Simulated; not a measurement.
Abstraction of Cl: SbCl3 + Si(CH3)2Cl → SbCl2 + Si(CH3)2Cl2

Species: SbCl3 (antimony trichloride) `[Cl][Sb]([Cl])[Cl]`, singlet; Si(CH3)2Cl, doublet; SbCl2 `[Cl][Sb][Cl]`, doublet; Si(CH3)2Cl2 (dichlorodimethylsilane), singlet. A radical takes Cl: the energy is the difference in strength between the Sb–Cl bond broken and the Si–Cl bond made.

Shapes, held fixed at every level: PBE0-D4/def2-TZVP. Programs: an electronic-structure code. The zero-point and thermal change to 298 K, harmonic and unscaled (PBE0-D4/def2-TZVP), is +2.3 kJ/mol.

```
              level                   kind  ΔH(298 K) (kJ/mol)  less CCSD(T)/def2-TZVPP
  PBE-D4/def2-TZVPP                    GGA              -129.5                    +27.4
B3LYP-D4/def2-TZVPP          global hybrid              -141.1                    +15.8
BHLYP-D4/def2-TZVPP          global hybrid              -154.8                     +2.1
 PBE0-D4/def2-TZVPP          global hybrid              -142.9                    +14.0
      CCSD/def2-SVP  coupled cluster or CI              -165.0                     -8.1
    CCSD/def2-TZVPP  coupled cluster or CI              -160.1                     -3.2
 CCSD(T)/def2-TZVPP  coupled cluster or CI              -156.9                      0.0
```

The highest level, CCSD(T)/def2-TZVPP, gives ΔH(298 K) = -156.9 kJ/mol; the levels span -165.0 to -129.5. The column of differences is taken from that level and isn't an error. No measured value is set beside it here. Open shells run unrestricted unless RO is named. For atoms past krypton def2 sets carry core potentials with scalar relativity. Correlated rows may include outer-core shells of Sb, which these sets cover unevenly.

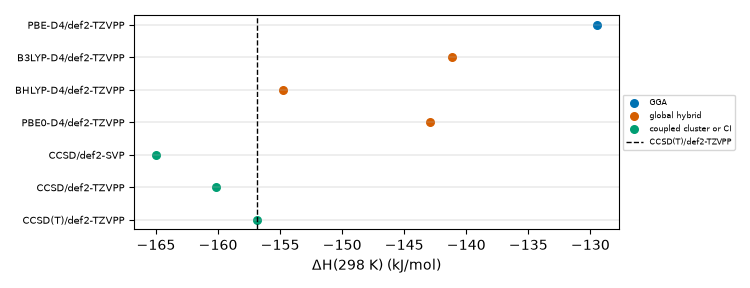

The values of the table, level by level.

Timing: 28 timed runs behind this (inputs of 3 to 11 atoms) took 2.1 s to 5.2 min of wall time each (median 5.5 s), on 2 to 4 threads of Arm Neoverse V1 (where recorded). Among them: PBE-D4/def2-TZVPP single point (4 runs), 2.1 to 3.9 s each; BHLYP-D4/def2-TZVPP single point (4 runs), 3.2 to 6 s each; B3LYP-D4/def2-TZVPP single point (4 runs), 4.4 to 8.5 s each; CCSD(T)/def2-TZVPP single point (4 runs), 23 s to 5.2 min each. Each time covers all that its run computed. Some hosts were shared, so the times are rough. The program was a development build.
